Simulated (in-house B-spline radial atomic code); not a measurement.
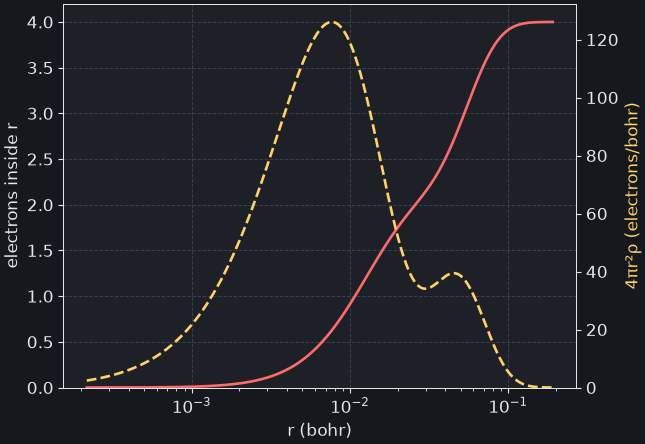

System: the U⁸⁸⁺ ion, configuration [He] 2s2. Level of theory: Dirac-Hartree-Fock, average of configuration, Fermi nucleus, basis-set limit. Computed with an in-house B-spline radial code.

```
Z = 92
electrons = 4.0
configuration = [He] 2s2
hamiltonian = dirac
method = hf
spin_polarised = False
nucleus = fermi
rms_radius = 5.8571
mass_number = 238
atomic_mass = 238.050786936
speed_of_light = 137.035999084
```

The plot shows the number of electrons inside radius r (solid) and the radial density 4πr²ρ (dashed).

What does the plot show?

Answer. The count levels off at 4 electrons. Half of them lie within 0.0258 bohr, 90 % within 0.0732 bohr and 99 % within 0.112 bohr. The radial density has a minimum at 0.030 bohr, where the count stands at 2.1; this parts the shells that the density resolves.

Run time: a run of the calculation behind this took 0.13 s of wall time on one thread (processor not recorded).
